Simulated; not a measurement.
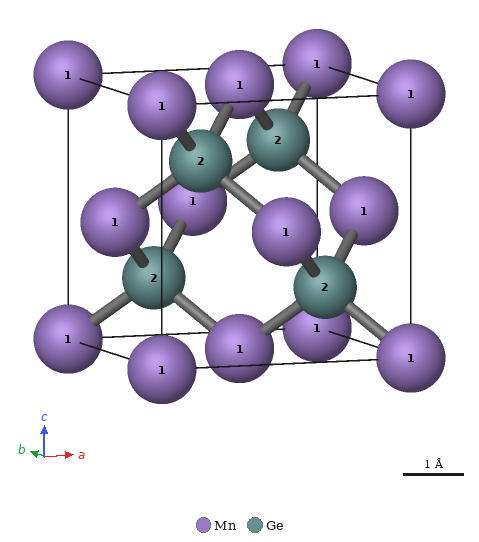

*The structure (ball-and-stick view of the cell 4 times as large as that of the calculation, set on its symmetry axes, seen slightly off an axis; atoms are numbered from 1 in the order of the input).*

## Run report: MnGe, single-point calculation

- system: MnGe (F-43m, 2 atoms in the cell)
- method: DFT, PBE, norm-conserving pseudopotentials, the program's default files, scalar-relativistic, spin-polarised

Its volume is 0.50 times that of the source entry. It belongs to a series of runs on one base structure; here: volume scaled by 0.5, norm-conserving files. Figures and captions count atoms from 1; the log counts them from 0 in places.

The input:
```yaml
crystal:
  lattice:
    - [0.0, 2.2350027046, 2.2350027046]
    - [2.2350027046, 0.0, 2.2350027046]
    - [2.2350027046, 2.2350027046, 0.0]
  atoms:
    - { symbol: Mn, position: [0.0, 0.0, 0.0], spin: 3.0 }
    - { symbol: Ge, position: [0.25, 0.25, 0.25] }
magnetization:
  spin_polarized: true
kpoints:
  mp_grid: { grid: [12, 12, 12] }
scf:
  occupations: { method: fermi_dirac, width: 0.05 }
hamiltonian:
  xc: pbe
  pseudopotentials: { kind: nc }
output:
  forces: true
  stress: true
  eigenvalues: true
```

Launched with:
```bash
dft run input.yaml --threads 1 --pin off --max-ram 3072MiB --backend cpu --events-out ev --progress --plain --runs-dir out
```

Output:
```
Engine: dft, aarch64-unknown-linux-gnu
Pseudopotentials: kind: nc
Pseudopotential: Mn, nc, valence charge 15, recommended cutoff 1306.14654 eV (normal), Mn.nc.paw
Pseudopotential: Ge, nc, valence charge 14, recommended cutoff 1061.244064 eV (normal), Ge.nc.paw
Functional definition: PBE
  parameter kappa = 0.804
  parameter beta = 0.06672455060314922
  exchange = pbe_x(kappa = kappa, mu = beta*pi^2/3)
  correlation = pbe_c(beta = beta)
Crystal: 2 atoms, lattice volume = 22.329 Å³
Basis set: ecut = 1306.14654 eV, 2421 PW (Γ), exchange–correlation on 80×80×80 points (8 copies of the dense FFT grid, shifted against one another)
Bands: 20, of which v1, the nominal top of the filled ones, is band 15 counted from 1 (14 counted from 0)
Symmetry: 24 space group operations
Space group: F-43m (ITA 216), of the structure as read, at distance tolerance 2.8e-5 Å
Magnetic group: BNS 216.74 (UNI 1576), of the structure as read, at distance tolerance 2.8e-5 Å
k-points: 72 of 1728 (time reversal used)
Non-local potential: Mn, projectors of the file, l = 0: 2, l = 1: 2, l = 2: 2
Non-local potential: Ge, projectors of the file, l = 0: 2, l = 1: 2, l = 2: 2
Initial density: superposition of atomic densities (chi_scale 0.1, normalization cell)
Starting moments: Σ|m| = 3 μB on 1 of 2 sites
Initial wavefunctions: pseudopotential atomic-orbital guess
Functional: x = pbe(κ = 0.804, μ = 0.2195149727645171), c = pbe(β = 0.06672455060314922)
SCF iter   1: F=—  HF=-5485.863478 eV  |F-HF|=—  |Δ(HF+E_count)|=         —  Δρ=1.59e-1 (↑8.68e-2 ↓1.59e-1)  dr2=3.83e0  dr2_m=2.47e0  M=1.513 μB ∫|m|=1.748 μB  β_m=0.30  ethr=3.10e-3  ⟨swp⟩=6.1  Hψ=14376  notcnv=0
preconditioner: auto → Kerker (q_TF=auto, 2.850 Å⁻¹)  [metal: Δε(μ)=0.020 eV  Ē_g=20.170 eV  σ=0.050 eV  W_gap=0.10  n_scr=14 (ndim 8)  ℏωp=36.0 eV  f_vac=0.000  D(μ)=1.86/eV (n_scr^D=14)]
spin=Collinear: Kerker preconditioning applied to the charge; magnetization (m = ρ↑ − ρ↓) channel mixes plain (no charge-response kernel on spin).
SCF iter   2: F=—  HF=-5485.454495 eV  |F-HF|=—  |Δ(HF+E_count)|=   4.09e-1  Δρ=8.97e-2 (↑8.68e-2 ↓8.97e-2)  dr2=6.01e-1  dr2_m=1.41e0  M=1.459 μB ∫|m|=1.715 μB  β_m=0.30  ethr=3.10e-3  ⟨swp⟩=2.1  Hψ=4933  notcnv=0  defer=105
spin-set hold released at iteration 2 (site moments show no strong build): the magnetisation degrees of freedom join the quasi-Newton model from the next iteration; the mixer history was kept
SCF iter   3: F=—  HF=-5485.448014 eV  |F-HF|=—  |Δ(HF+E_count)|=   6.48e-3  Δρ=7.32e-2 (↑7.32e-2 ↓6.08e-2)  dr2=1.96e-1  dr2_m=8.44e-1  M=1.376 μB ∫|m|=1.641 μB  β_m=0.07  ethr=2.07e-3  ⟨swp⟩=1.5  Hψ=3188  notcnv=0  defer=104
SCF iter   4: F=—  HF=-5485.471809 eV  |F-HF|=—  |Δ(HF+E_count)|=   2.38e-2  Δρ=6.02e-2 (↑6.02e-2 ↓4.68e-2)  dr2=1.01e-1  dr2_m=5.52e-1  M=1.300 μB ∫|m|=1.571 μB  β_m=0.35  ethr=6.77e-4  ⟨swp⟩=1.5  Hψ=3095  notcnv=0  defer=103
SCF iter   5: F=—  HF=-5485.539084 eV  |F-HF|=—  |Δ(HF+E_count)|=   6.73e-2  Δρ=2.82e-2 (↑2.70e-2 ↓2.82e-2)  dr2=1.26e-2  dr2_m=1.46e-1  M=1.083 μB ∫|m|=1.356 μB  β_m=0.82  ethr=3.49e-4  ⟨swp⟩=2.7  Hψ=5688  notcnv=0  defer=103
SCF iter   6: F=—  HF=-5485.570616 eV  |F-HF|=—  |Δ(HF+E_count)|=   3.15e-2  Δρ=9.66e-3 (↑7.04e-3 ↓9.66e-3)  dr2=5.20e-3  dr2_m=1.21e-2  M=1.000 μB ∫|m|=1.169 μB  β_m=0.72  ethr=4.34e-5  ⟨swp⟩=2.5  Hψ=5823  notcnv=0  defer=91
SCF iter   7: F=—  HF=-5485.573145 eV  |F-HF|=—  |Δ(HF+E_count)|=   2.53e-3  Δρ=8.80e-4 (↑8.80e-4 ↓6.59e-4)  dr2=1.44e-4  dr2_m=5.46e-5  M=1.000 μB ∫|m|=1.186 μB  β_m=0.83  ethr=1.79e-5  ⟨swp⟩=1.3  Hψ=3586  notcnv=0  defer=85
SCF iter   8: F=—  HF=-5485.573194 eV  |F-HF|=—  |Δ(HF+E_count)|=   4.86e-5  Δρ=2.44e-4 (↑2.44e-4 ↓2.39e-4)  dr2=1.16e-5  dr2_m=6.89e-6  M=1.000 μB ∫|m|=1.182 μB  β_m=0.92  ethr=4.97e-7  ⟨swp⟩=2.3  Hψ=3704  notcnv=0  defer=85
SCF iter   9: F=—  HF=-5485.573199 eV  |F-HF|=—  |Δ(HF+E_count)|=   5.86e-6  Δρ=4.50e-5 (↑4.50e-5 ↓3.66e-5)  dr2=6.02e-7  dr2_m=2.31e-7  M=1.000 μB ∫|m|=1.181 μB  β_m=0.96  ethr=3.99e-8  ⟨swp⟩=2.0  Hψ=3447  notcnv=0  defer=85
SCF iter  10: F=-5485.573199 eV  HF=-5485.573199 eV  |F-HF|=7.63e-10  |Δ(HF+E_count)|=   1.04e-9  Δρ=7.71e-6 (↑7.71e-6 ↓5.79e-6)  dr2=2.85e-8  dr2_m=1.20e-9  M=1.000 μB ∫|m|=1.181 μB  ethr=3.45e-10  ⟨swp⟩=8.8  Hψ=13304  notcnv=0
SCF 1 converged in 10 iterations: F = -5485.573199 eV  dr2 = 2.85e-8
```

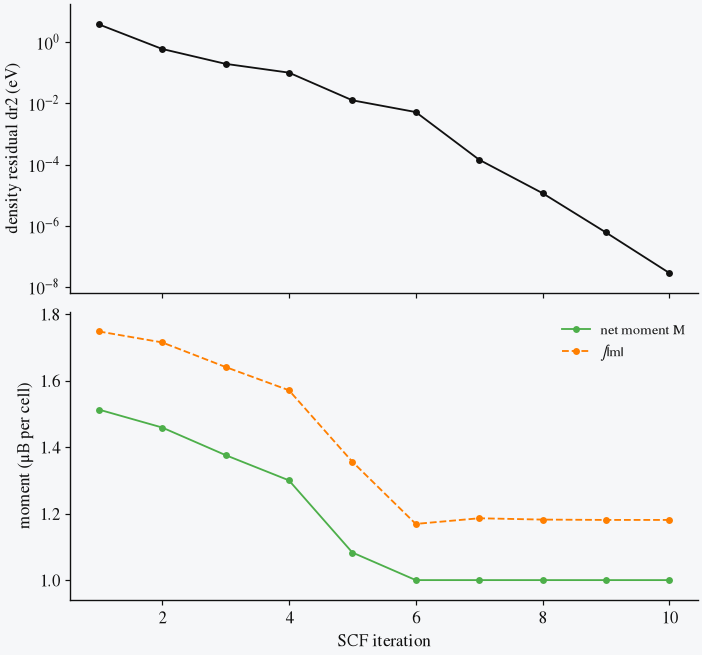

*Convergence of the self-consistent field: density residual dr2 and magnetic moment against the SCF iteration.*

The residual falls at every step. The net moment goes from 1.5 to 1.0 μB per cell.

```
SCF converged after 10 iterations
Magnetization: 1.0004 μB (15.0002 up, 13.9998 down)
Absolute magnetization: 1.1808 μB (∫|ρ↑−ρ↓|)
Spin contamination: 0.0187 ħ² per cell (⟨S²⟩ above its minimum at these occupations)
Per-site moments (μB) at R_I (Å): [(0.9410379814767993, 0.7984222618805924), (-0.015612964288212416, 0.7984222618805924)]
Free energy (F): -5485.573199 eV
Harris-Foulkes:  -5485.573199 eV  (|F-HF|=7.63e-10)
Internal energy: -5485.564395 eV  (E = F + TS)
E sigma→0 (E₀):  -5485.568797 eV
Entropy (-TS):   -0.008805 eV (-4.402 meV/atom)
Fermi energy:    20.356243 eV
--- Per-component energies (eV) ---
  E_band       = -140.911224
  E_kinetic    = 3171.582302
  E_local      = -3999.752984  (includes V_loc(G=0)·N_el)
  E_nonlocal   = -1130.651641
  E_hartree    = 1343.022360
  E_xc         = -1218.250632
  E_vxc        = -868.135512  (∫ρ·V_xc dr)
  E_ewald      = -3651.513799
  E_smearing   = -0.008805  (= −TS)
  E_closure    = -0.000000  (closes the sum)
  Σ components = -5485.573199   (vs F -5485.573199, Δ=0.00e0)
--- Forces (eV/Å), atoms counted from 1 ---
  atom   1  Mn     0.00000000    -0.00000000     0.00000000
  atom   2  Ge    -0.00000000     0.00000000     0.00000000
  max |Σ_I F_I| component: 7.03e-16 eV/Å
--- Stress (GPa, compression-positive) ---
      157.000068       0.000000      -0.000000
        0.000000     157.000068       0.000000
       -0.000000       0.000000     157.000068
  P = ⅓ Tr σ = 157.0001 GPa (1570.001 kbar)
--- Band table (eV; the first three rows and the last of 144) ---
  k-point 0 ↑: bands = ["-58.6370", "-27.6381", "-27.6381", "-27.6381", "-4.2931", "-4.2931", "-4.2931", "-4.2626", "-4.2626", "7.2066", "16.8529", "16.8529", "16.8529", "19.1884", "19.1884", "31.1222", "31.1222", "31.1222", "31.7956", "32.8774"]
  k-point 1 ↑: bands = ["-58.6364", "-27.6428", "-27.6385", "-27.6385", "-4.2989", "-4.2989", "-4.2975", "-4.2564", "-4.2564", "7.3666", "16.7318", "16.9061", "16.9061", "19.1558", "19.1558", "29.2958", "30.7093", "30.7093", "32.0204", "33.3402"]
  k-point 2 ↑: bands = ["-58.6348", "-27.6556", "-27.6397", "-27.6397", "-4.3099", "-4.3074", "-4.3074", "-4.2466", "-4.2466", "7.8358", "16.3973", "17.0353", "17.0353", "19.0999", "19.0999", "26.8192", "29.9527", "29.9527", "31.8611", "33.9896"]
  k-point 71 ↓: bands = ["-57.6382", "-26.6454", "-26.6382", "-26.6139", "-4.3794", "-4.3453", "-4.3304", "-4.2364", "-4.2340", "12.3798", "15.2570", "17.7007", "18.0301", "20.0420", "20.5480", "21.6609", "22.2522", "23.8918", "33.1655", "34.6569"]
```

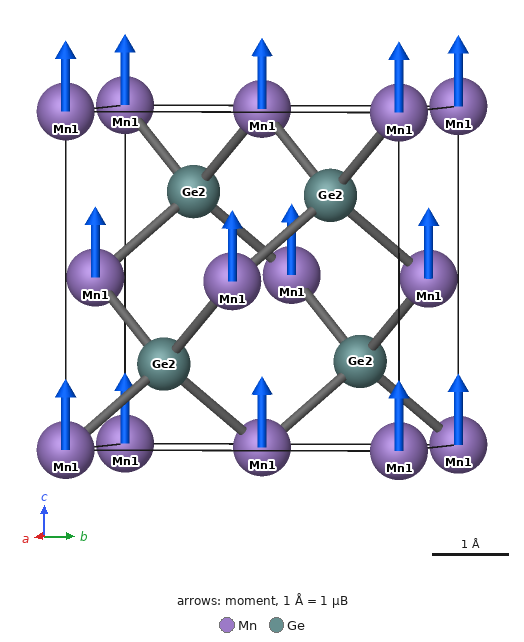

*Magnetic moments of the sites as blue arrows (ball-and-stick view of the cell 4 times as large as that of the calculation, set on its symmetry axes, seen at an oblique angle; atoms are numbered from 1 in the order of the input); small moments hardly show. The run is collinear, so the axis drawn is arbitrary.*

Site moments: Mn1 (0.94 μB). They are counted near the atoms and needn't add up to the moment of the cell.

Key numbers:

| quantity | value |
| --- | --- |
| outcome | converged |
| space group (tolerance 0.01 Å) | F-43m (216) |
| electrons treated | 29 |
| free energy | −5485.5732 eV |
| Fermi energy | 20.356 eV |
| net moment of the cell | 1.00 μB |
| integrated absolute moment | 1.18 μB |
| pressure | 157.00 GPa |
| largest force (length of the vector) | under 0.001 eV/Å |
| hardware | 1 thread of Arm Neoverse V1, 24 GiB of memory available, shared host |
| wall time | 33 s |
| peak memory | 0.47 GiB |

Notes:

The cell is under a pressure of 157 GPa at this level, so it is not at its equilibrium volume.
